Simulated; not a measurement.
Nudged elastic band of C$_{40}$H$_{23}$O (part 1 of 3)

The run: nudged elastic band of C$_{40}$H$_{23}$O (slab, 64 atoms in the cell). Method and program: DFT LDA, scalar-relativistic, plane waves, PAW, PAW set soft_1, spin-polarised.

The run did not end well. The input holds or restrains some coordinates. It belongs to a series of runs on one base structure; here: band between the two ends.

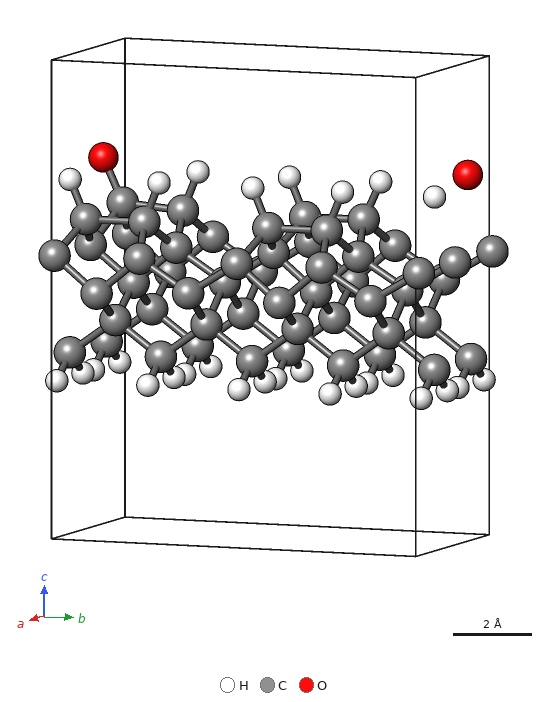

Figure 1. The starting structure (ball-and-stick view of the cell of the calculation, with the vacuum cut short, seen slightly off an axis). An atom can appear more than once, as a periodic image.

**Input**
```yaml
crystal:
  lattice:
    - [5.048742, 0.0, 0.0]
    - [0.0, 10.097485, 0.0]
    - [0.0, 0.0, 16.135561]
  atoms:
    - { symbol: H, position: [0.4277868, 0.0, 0.0619749] }
    - { symbol: H, position: [0.0722132, 0.0, 0.0619749] }
    - { symbol: H, position: [0.9277868, 0.0, 0.0619749] }
    - { symbol: H, position: [0.5722132, 0.0, 0.0619749] }
    - { symbol: H, position: [0.4277868, 0.25, 0.0619749] }
    - { symbol: H, position: [0.0722132, 0.25, 0.0619749] }
    - { symbol: H, position: [0.9277868, 0.25, 0.0619749] }
    - { symbol: H, position: [0.5722132, 0.25, 0.0619749] }
    - { symbol: H, position: [0.4277868, 0.5, 0.0619749] }
    - { symbol: H, position: [0.0722132, 0.5, 0.0619749] }
    - { symbol: H, position: [0.9277868, 0.5, 0.0619749] }
    - { symbol: H, position: [0.5722132, 0.5, 0.0619749] }
    - { symbol: H, position: [0.4277868, 0.75, 0.0619749] }
    - { symbol: H, position: [0.0722132, 0.75, 0.0619749] }
    - { symbol: H, position: [0.9277868, 0.75, 0.0619749] }
    - { symbol: H, position: [0.5722132, 0.75, 0.0619749] }
    - { symbol: C, position: [0.25, 0.0, 0.1013104] }
    - { symbol: C, position: [0.75, 0.0, 0.1013104] }
    - { symbol: C, position: [0.25, 0.25, 0.1013104] }
    - { symbol: C, position: [0.75, 0.25, 0.1013104] }
    - { symbol: C, position: [0.25, 0.5, 0.1013104] }
    - { symbol: C, position: [0.75, 0.5, 0.1013104] }
    - { symbol: C, position: [0.25, 0.75, 0.1013104] }
    - { symbol: C, position: [0.75, 0.75, 0.1013104] }
    - { symbol: C, position: [0.25, 0.125, 0.156623] }
    - { symbol: C, position: [0.75, 0.125, 0.156623] }
    - { symbol: C, position: [0.25, 0.375, 0.156623] }
    - { symbol: C, position: [0.75, 0.375, 0.156623] }
    - { symbol: C, position: [0.25, 0.625, 0.156623] }
    - { symbol: C, position: [0.75, 0.625, 0.156623] }
    - { symbol: C, position: [0.25, 0.875, 0.156623] }
    - { symbol: C, position: [0.75, 0.875, 0.156623] }
    - { symbol: C, position: [0.00167627, 0.12419177, 0.20784807] }
    - { symbol: C, position: [0.49831308, 0.12420083, 0.20785141] }
    - { symbol: C, position: [-0.00053803, 0.37497206, 0.21540672] }
    - { symbol: C, position: [0.50052966, 0.37497473, 0.21540759] }
    - { symbol: C, position: [-1.507e-05, 0.62535969, 0.20697964] }
    - { symbol: C, position: [0.5000086, 0.62536659, 0.20698049] }
    - { symbol: C, position: [0.00015882, 0.87546912, 0.21702135] }
    - { symbol: C, position: [0.49984972, 0.87547108, 0.21701944] }
    - { symbol: C, position: [-0.00413455, 0.00757858, 0.26531377] }
    - { symbol: C, position: [0.50414074, 0.00758967, 0.26531384] }
    - { symbol: C, position: [0.00076496, 0.24163109, 0.26729084] }
    - { symbol: C, position: [0.49920873, 0.24163435, 0.26729807] }
    - { symbol: C, position: [7.31e-06, 0.50873574, 0.2665279] }
    - { symbol: C, position: [0.49998428, 0.50874174, 0.26653112] }
    - { symbol: C, position: [5.713e-05, 0.74122871, 0.2670571] }
    - { symbol: C, position: [0.4999415, 0.74123357, 0.26705694] }
    - { symbol: C, position: [0.24995598, 0.04431774, 0.3254013] }
    - { symbol: C, position: [0.74998648, 0.04429199, 0.31622136] }
    - { symbol: C, position: [0.24997389, 0.20950215, 0.31712124] }
    - { symbol: C, position: [0.7499898, 0.20442599, 0.31647254] }
    - { symbol: C, position: [0.24998847, 0.54476359, 0.3162004] }
    - { symbol: C, position: [0.74999925, 0.54473854, 0.3161084] }
    - { symbol: C, position: [0.24999564, 0.70545347, 0.31682333] }
    - { symbol: C, position: [0.75000171, 0.70515015, 0.31665293] }
    - { symbol: H, position: [0.74993992, 0.00081779, 0.37875324] }
    - { symbol: H, position: [0.24995829, 0.25086276, 0.38032544] }
    - { symbol: H, position: [0.74998539, 0.24477586, 0.37994725] }
    - { symbol: H, position: [0.24997967, 0.50186223, 0.37904068] }
    - { symbol: H, position: [0.75000233, 0.50192946, 0.37900865] }
    - { symbol: H, position: [0.25001661, 0.75216279, 0.37856398] }
    - { symbol: H, position: [0.74998918, 0.74814542, 0.37940126] }
    - { symbol: O, position: [0.2499944, -0.00870232, 0.39634747] }
magnetization:
  spin_polarized: true
basis:
  ecutwfc: 420.0
kpoints:
  mp_grid: { grid: [2, 1, 1] }
hamiltonian:
  xc: lda
  pseudopotentials: { kind: paw, paw: { folder: soft_1 } }
scf:
  occupations: { method: gaussian, width: 0.05 }
  lower_state_search: "off"
neb:
  images: 5
  f_tol: 0.03
  initial_path: linear
  max_iterations: 48
  optimiser: lbfgs
  constraints:
    - { sites: [0, 1, 2, 3, 4, 5, 6, 7, 8, 9, 10, 11, 12, 13, 14, 15, 16, 17, 18, 19, 20, 21, 22, 23, 24, 25, 26, 27, 28, 29, 30, 31] }
  final_atoms:
    - { symbol: H, position: [0.42778688, 0.0, 0.06197491] }
    - { symbol: H, position: [0.07221316, 0.0, 0.06197491] }
    - { symbol: H, position: [0.92778692, 0.0, 0.06197491] }
    - { symbol: H, position: [0.5722132, 0.0, 0.06197491] }
    - { symbol: H, position: [0.42778688, 0.25, 0.06197491] }
    - { symbol: H, position: [0.07221316, 0.25, 0.06197491] }
    - { symbol: H, position: [0.92778692, 0.25, 0.06197491] }
    - { symbol: H, position: [0.5722132, 0.25, 0.06197491] }
    - { symbol: H, position: [0.42778688, 0.49999999, 0.06197491] }
    - { symbol: H, position: [0.07221316, 0.49999999, 0.06197491] }
    - { symbol: H, position: [0.92778692, 0.49999999, 0.06197491] }
    - { symbol: H, position: [0.5722132, 0.49999999, 0.06197491] }
    - { symbol: H, position: [0.42778688, 0.74999999, 0.06197491] }
    - { symbol: H, position: [0.07221316, 0.74999999, 0.06197491] }
    - { symbol: H, position: [0.92778692, 0.74999999, 0.06197491] }
    - { symbol: H, position: [0.5722132, 0.74999999, 0.06197491] }
    - { symbol: C, position: [0.25000002, 0.0, 0.10131039] }
    - { symbol: C, position: [0.75000006, 0.0, 0.10131039] }
    - { symbol: C, position: [0.25000002, 0.25, 0.10131039] }
    - { symbol: C, position: [0.75000006, 0.25, 0.10131039] }
    - { symbol: C, position: [0.25000002, 0.49999999, 0.10131039] }
    - { symbol: C, position: [0.75000006, 0.49999999, 0.10131039] }
    - { symbol: C, position: [0.25000002, 0.74999999, 0.10131039] }
    - { symbol: C, position: [0.75000006, 0.74999999, 0.10131039] }
    - { symbol: C, position: [0.25000002, 0.125, 0.156623] }
    - { symbol: C, position: [0.75000006, 0.125, 0.156623] }
    - { symbol: C, position: [0.25000002, 0.37499999, 0.156623] }
    - { symbol: C, position: [0.75000006, 0.37499999, 0.156623] }
    - { symbol: C, position: [0.25000002, 0.62499999, 0.156623] }
    - { symbol: C, position: [0.75000006, 0.62499999, 0.156623] }
    - { symbol: C, position: [0.25000002, 0.87499999, 0.156623] }
    - { symbol: C, position: [0.75000006, 0.87499999, 0.156623] }
    - { symbol: C, position: [1.64e-05, 0.12594224, 0.20668198] }
    - { symbol: C, position: [0.50070322, 0.12568863, 0.20696038] }
    - { symbol: C, position: [0.00013872, 0.37538751, 0.21535959] }
    - { symbol: C, position: [0.49977334, 0.37529565, 0.21537334] }
    - { symbol: C, position: [7.86e-06, 0.62507826, 0.20684053] }
    - { symbol: C, position: [0.4999276, 0.62498072, 0.20682352] }
    - { symbol: C, position: [-4.936e-05, 0.87468607, 0.21532602] }
    - { symbol: C, position: [0.50011086, 0.87446411, 0.21563743] }
    - { symbol: C, position: [-0.00038088, 0.00770183, 0.26625042] }
    - { symbol: C, position: [0.49830695, 0.00721971, 0.26757746] }
    - { symbol: C, position: [-0.0006562, 0.24229552, 0.26662371] }
    - { symbol: C, position: [0.50048479, 0.24213101, 0.26664835] }
    - { symbol: C, position: [-3.462e-05, 0.50873267, 0.26647791] }
    - { symbol: C, position: [0.4999144, 0.50865881, 0.26648385] }
    - { symbol: C, position: [-0.00021282, 0.74120996, 0.26658897] }
    - { symbol: C, position: [0.50006937, 0.74103896, 0.26653699] }
    - { symbol: C, position: [0.24844637, 0.04780886, 0.31150246] }
    - { symbol: C, position: [0.75018544, 0.04455726, 0.31704124] }
    - { symbol: C, position: [0.2496402, 0.20491201, 0.31609784] }
    - { symbol: C, position: [0.74983806, 0.20637218, 0.31575851] }
    - { symbol: C, position: [0.24991049, 0.54482066, 0.31601763] }
    - { symbol: C, position: [0.74994292, 0.54468399, 0.31596282] }
    - { symbol: C, position: [0.25006389, 0.70552153, 0.31607219] }
    - { symbol: C, position: [0.74984783, 0.7050108, 0.31618592] }
    - { symbol: H, position: [0.94186483, -0.01343152, 0.41179638] }
    - { symbol: H, position: [0.25031972, 0.24549375, 0.37966466] }
    - { symbol: H, position: [0.74948093, 0.2446808, 0.37981408] }
    - { symbol: H, position: [0.24988067, 0.50248153, 0.37910667] }
    - { symbol: H, position: [0.74998481, 0.50220852, 0.37901088] }
    - { symbol: H, position: [0.25122423, 0.74857485, 0.37892088] }
    - { symbol: H, position: [0.74872557, 0.74916249, 0.37861083] }
    - { symbol: O, position: [0.75376411, -0.01070982, 0.39598499] }
  order_check: true
```

Hardware: 4 threads of Arm Neoverse V1, 24 GiB of memory available, shared host.

Command:
```bash
dft run input.yaml --threads 4 --pin off --max-ram 10240MiB --backend cpu --events-out ev --progress --plain --runs-dir out
```

**The program's output**
```
Warning: neb: disabling space-group detection — the band's intermediate images generally break the endpoint symmetry, so no spatial operation reduces the k-mesh or symmetrises the density, except that a semilocal band can use its path's symmetry ahead of convergence; time reversal is kept, so that k and −k are solved as one point where they differ and the mesh holds both, and exact exchange and, on two spinor components, a DFT+U term hold to it where the run has them: on two components no moment then forms, and a state that bears one, which a typed moment (crystal.atoms[].spin; refused beside efield: under a hybrid functional) reaches, can lie lower, under hf by electronvolts; crystal.symmetry.detect: false (a key that needs symmetry detection or time reversal refuses this as the deck is read) with time_reversal: false beside it drops time reversal too
Warning: [file] the record states the generating functional pbe (its physics header spells it `PBE`), which answers neither for hamiltonian.xc's functional nor for the lda family's — results may be inconsistent (PPs are generated against a specific XC)
Warning: [file] the record states the generating functional pbe (its physics header spells it `PBE`), which answers neither for hamiltonian.xc's functional nor for the lda family's — results may be inconsistent (PPs are generated against a specific XC)
Warning: [file] the record states the generating functional pbe (its physics header spells it `PBE`), which answers neither for hamiltonian.xc's functional nor for the lda family's — results may be inconsistent (PPs are generated against a specific XC)
Warning: between the path's two end points as given, atom 63 moves 2.543 Å, but a periodic copy of its final position lies 2.505 Å from its initial position (atoms with a nearer copy: 1). The path is placed between the positions as given. If the final geometry was wrapped back into the cell, it goes the long way round and its barrier is wrong: give each position of final_atoms that was wrapped, be it another atom's, in the copy that is meant, in a crystal or on a slab the one nearest to the atom's initial position, of atoms alone in their cell the one beside the others as in crystal.atoms, all in one place with crystal.atoms. If the atom really moves that far, or all atoms stand shifted by as much, ignore this warning
Engine: dft, aarch64-unknown-linux-gnu
Pseudopotentials: kind: paw
Pseudopotential: H, paw, valence charge 1, recommended cutoff 420 eV (normal), [file]
Pseudopotential: C, paw, valence charge 4, recommended cutoff 420 eV (normal), [file]
Pseudopotential: O, paw, valence charge 6, recommended cutoff 420 eV (normal), [file]
Functional definition: SPW92
  exchange = slater_x
  correlation = pw_c
parallel-image band execution: 4 concurrent image workers
NEB image 0
Crystal: 64 atoms, lattice volume = 822.584 Å³
Basis set: ecut = 420 eV, 16025 PW (Γ)
Bands: 159, of which v1, the nominal top of the filled ones, is band 95 counted from 1 (94 counted from 0)
Symmetry: 1 space group operations
k-points: 2
Non-local potential: H, projectors of the file, l = 0: 2, l = 1: 1
Non-local potential: C, projectors of the file, l = 0: 2, l = 1: 2, l = 2: 1
Non-local potential: O, projectors of the file, l = 0: 2, l = 1: 2, l = 2: 1
PAW form: soft (Blöchl's): semilocal exchange-correlation on the pseudo side does not see the compensation charge
PAW frozen core: C, regenerated for the run's functional, and the local potential with it (the file was generated under x = pbe(κ = 0.804, μ = 0.2195149727645171), c = pbe(β = 0.06672455060314922))
PAW frozen core: O, regenerated for the run's functional, and the local potential with it (the file was generated under x = pbe(κ = 0.804, μ = 0.2195149727645171), c = pbe(β = 0.06672455060314922))
PAW one-centre angular grid: H, 110 points (default); XC on 64 Gauss nodes
PAW one-centre angular grid: C, 110 points (default); XC on 64 Gauss nodes
PAW one-centre angular grid: O, 110 points (default); XC on 64 Gauss nodes
Initial density: superposition of atomic densities (neutral atoms: chi_scale 0, normalization atom)
Initial wavefunctions: pseudopotential atomic-orbital guess
Functional: x = slater, c = lda
```

The LDA path search behind this (64 atoms in its input) lasted 34 min of wall time on 4 threads of Arm Neoverse V1. The machine was shared, and the program was a development build.
